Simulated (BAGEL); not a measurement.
# UHF/3-21G (density fitting with qzvpp-jkfit) run of FeF2 (SMILES [F][Fe][F])

What is the energy change on altering one bond length of FeF2 at UHF/3-21G (density fitting with qzvpp-jkfit)? 

The results are computed with BAGEL 1.2.2.

9 further runs of the same task are left out: 7 that didn't finish, 2 set aside as unsound or not needed.

## 1. The system as given

FeF2: 3 atoms, total charge 0, spin state quintet. As SMILES, `[F][Fe][F]`. Geometry: a GFN2-xTB relaxation, a rough one for these elements and not checked as a minimum.

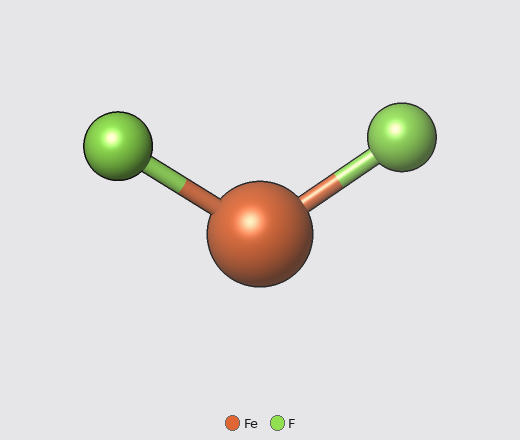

The structure, seen from a chosen angle (iron orange, fluorine green).

## 2. A single-point energy at UHF/3-21G (density fitting with qzvpp-jkfit)

job.json reads:

```json
{ "bagel": [

{
  "title": "molecule",
  "basis": "3-21g",
  "df_basis": "qzvpp-jkfit",
  "angstrom": true,
  "geometry": [
    { "atom": "Fe", "xyz": [   -0.575410,   -0.330760,   -0.007600 ] },
    { "atom": "F", "xyz": [    0.276830,    0.149660,    1.513080 ] },
    { "atom": "F", "xyz": [    0.298570,    0.181100,   -1.505480 ] }
  ]
},
{ "title": "uhf", "nopen": 4 },
{ "title": "print", "file": "orbitals.molden", "orbitals": true }

]}
```

Command:

```
BAGEL_NUM_THREADS=1 BAGEL job.json > job.out
```

The program printed:

```text
* using 1 threads per process

  ===============================================================
  ===============================================================

  *** Geometry ***

  { "atom" : "Fe", "xyz" : [     -1.087367,     -0.625046,     -0.014362 ] },
  { "atom" : "F", "xyz" : [      0.523133,      0.282816,      2.859307 ] },
  { "atom" : "F", "xyz" : [      0.564216,      0.342229,     -2.844945 ] },

  Number of auxiliary basis functions:      418

  Since a DF basis is specified, we compute 2- and 3-index integrals:
    o Being stored without compression. Storage requirement is 0.007 GB

  Number of basis functions:       45
  Number of electrons      :       44

    * METHOD: MOLECULE                             0.10

  *** Open-shell HF ***

  === Nuclear Repulsion ===
   151.1620237654

      * DIIS with orbital gradients will be used.

  === UHF iteration (3-21g) ===
      0      -1453.91697669          0.06716120           0.04
      1      -1454.04732789          0.04332222           0.04
      2      -1454.09294527          0.02635465           0.04
      3      -1454.11810753          0.00146516           0.04
      4      -1454.11871521          0.00051757           0.04
      5      -1454.11883628          0.00027137           0.04
      6      -1454.11886884          0.00023470           0.04
      7      -1454.11889877          0.00022530           0.04
      8      -1454.11893897          0.00021745           0.04
      9      -1454.11908950          0.00018807           0.04
     10      -1454.11930322          0.00014739           0.04
     11      -1454.11936107          0.00010181           0.04
     12      -1454.11944384          0.00014766           0.04
     13      -1454.11944483          0.00011606           0.04
     14      -1454.11944716          0.00002874           0.04
     15      -1454.11944957          0.00000939           0.04
     16      -1454.11945014          0.00000648           0.04
     17      -1454.11945030          0.00000581           0.04
     18      -1454.11945037          0.00000558           0.04
     19      -1454.11945045          0.00000462           0.04
     20      -1454.11945040          0.00000465           0.04
     21      -1454.11945041          0.00000464           0.04
     22      -1454.11945071          0.00000189           0.04
     23      -1454.11945073          0.00000094           0.04
     24      -1454.11945074          0.00000044           0.04
     25      -1454.11945074          0.00000023           0.04
     26      -1454.11945074          0.00000007           0.04
     27      -1454.11945074          0.00000004           0.04
     28      -1454.11945074          0.00000002           0.04
     29      -1454.11945074          0.00000001           0.04
    * SCF iteration converged.

    * S^2 (UHF) is 6.0193

    * Permanent dipole moment:
           (    2.303184,     1.323935,     0.030425) a.u.

    * METHOD: UHF                                  1.33

    * METHOD: PRINT                                0.00

  ===============================================================
```

It took 1.6 s on 1 thread of Arm Neoverse V2, shared host; peak memory 0.083 GiB.

## 3. The distorted shape at the same level

input.json reads:

```json
{ "bagel": [

{
  "title": "molecule",
  "basis": "3-21g",
  "df_basis": "qzvpp-jkfit",
  "angstrom": true,
  "geometry": [
    { "atom": "Fe", "xyz": [   -1.598080,   -0.907254,   -1.832384 ] },
    { "atom": "F", "xyz": [    0.276830,    0.149660,    1.513080 ] },
    { "atom": "F", "xyz": [   -0.724100,   -0.395394,   -3.330264 ] }
  ]
},
{ "title": "uhf", "nopen": 4 },
{ "title": "print", "file": "orbitals.molden", "orbitals": true }

]}
```

Command:

```
BAGEL_NUM_THREADS=1 BAGEL input.json > input.out
```

The program printed:

```text
* using 1 threads per process

  ===============================================================
  ===============================================================

  *** Geometry ***

  { "atom" : "Fe", "xyz" : [     -3.019934,     -1.714462,     -3.462704 ] },
  { "atom" : "F", "xyz" : [      0.523133,      0.282816,      2.859307 ] },
  { "atom" : "F", "xyz" : [     -1.368351,     -0.747186,     -6.293287 ] },

  Number of auxiliary basis functions:      418

  Since a DF basis is specified, we compute 2- and 3-index integrals:
    o Being stored without compression. Storage requirement is 0.007 GB

  Number of basis functions:       45
  Number of electrons      :       44

    * METHOD: MOLECULE                             0.10

  *** Open-shell HF ***

  === Nuclear Repulsion ===
   108.2248505286

      * DIIS with orbital gradients will be used.

  === UHF iteration (3-21g) ===
      0      -1453.58712924          0.07138847           0.04
      1      -1447.96118102          0.35476874           0.04
      2      -1448.35772705          0.26098883           0.04
      3      -1449.24480336          0.22778683           0.04
      4      -1452.30146386          0.08654098           0.04
      5      -1449.91132837          0.17151063           0.04
      6      -1453.68817294          0.05568405           0.04
      7      -1453.80501354          0.02575140           0.04
      8      -1453.59797564          0.07098028           0.04
      9      -1453.86475996          0.03039965           0.04
     10      -1453.94609111          0.03025423           0.04
     11      -1453.99038723          0.02052476           0.04
     12      -1454.00579072          0.01439989           0.04
     13      -1454.02289089          0.00193304           0.04
     14      -1454.02440816          0.00062368           0.04
     15      -1454.02465146          0.00020551           0.04
     16      -1454.02466240          0.00009343           0.04
     17      -1454.02466526          0.00004013           0.04
     18      -1454.02466602          0.00003346           0.04
     19      -1454.02466652          0.00003210           0.04
     20      -1454.02466705          0.00003160           0.04
     21      -1454.02466841          0.00003057           0.04
     22      -1454.02467334          0.00002699           0.04
     23      -1454.02467835          0.00002370           0.04
     24      -1454.02468130          0.00002207           0.04
     25      -1454.02468214          0.00002178           0.04
     26      -1454.02468241          0.00002175           0.04
     27      -1454.02468273          0.00002171           0.04
     28      -1454.02468378          0.00002156           0.04
     29      -1454.02469019          0.00002078           0.04
     30      -1454.02469616          0.00002042           0.04
     31      -1454.02469995          0.00001954           0.04
     32      -1454.02472937          0.00011772           0.04
     33      -1454.02472857          0.00011074           0.04
     34      -1454.02472855          0.00011683           0.04
     35      -1454.02472176          0.00003485           0.04
     36      -1454.02472490          0.00002618           0.04
     37      -1454.02472393          0.00001403           0.04
     38      -1454.02472833          0.00001301           0.04
     39      -1454.02473197          0.00001303           0.04
     40      -1454.02473729          0.00001448           0.04
     41      -1454.02474513          0.00000764           0.04
     42      -1454.02474742          0.00001841           0.04
     43      -1454.02474775          0.00001800           0.04
     44      -1454.02474798          0.00000425           0.04
     45      -1454.02474801          0.00002939           0.04
     46      -1454.02474805          0.00000351           0.04
     47      -1454.02474798          0.00000187           0.04
     48      -1454.02474796          0.00000218           0.04
     49      -1454.02474797          0.00000151           0.04
     50      -1454.02474805          0.00000128           0.04
     51      -1454.02474814          0.00000116           0.04
     52      -1454.02474816          0.00000043           0.04
     53      -1454.02474816          0.00000042           0.04
     54      -1454.02474816          0.00000031           0.04
     55      -1454.02474816          0.00000033           0.04
     56      -1454.02474816          0.00000023           0.04
     57      -1454.02474816          0.00000016           0.04
     58      -1454.02474816          0.00000010           0.04
     59      -1454.02474816          0.00000008           0.04
     60      -1454.02474816          0.00000007           0.04
     61      -1454.02474816          0.00000005           0.04
     62      -1454.02474816          0.00000004           0.04
     63      -1454.02474816          0.00000002           0.04
     64      -1454.02474816          0.00000001           0.04
     65      -1454.02474816          0.00000001           0.04
     66      -1454.02474816          0.00000001           0.04
     67      -1454.02474816          0.00000001           0.04
    * SCF iteration converged.

    * S^2 (UHF) is 7.0023

    * Permanent dipole moment:
           (    0.508221,     0.298519,    -1.009941) a.u.

    * METHOD: UHF                                  2.73

    * METHOD: PRINT                                0.00

  ===============================================================
```

Run time: 3 s. Hardware: 1 thread of Arm Neoverse V2, shared host; peak memory 0.083 GiB.

## 4. Summary of results

At UHF/3-21G (density fitting with qzvpp-jkfit):

| quantity | value |
| --- | --- |
| first shape: total energy | -1454.11945 Eh |
| first shape: dipole moment | 6.75 D |
| first shape: ⟨S²⟩ | 6.019 |
| distorted shape: total energy | -1454.02475 Eh |
| distorted shape: dipole moment | 2.97 D |
| distorted shape: ⟨S²⟩ | 7.002 |
| energy change with the Fe1–F2 bond stretched from 1.808 to 3.978 Å | 2.577 eV |

What this shows: With the Fe1–F2 bond stretched from 1.808 to 3.978 Å the energy rises by 2.58 eV (249 kJ/mol). The first shape isn't relaxed at this level, so the change isn't measured from a minimum. ⟨S²⟩ (distorted shape) is 7.00 where a pure quintet has 6.00: the reference is spin-contaminated.
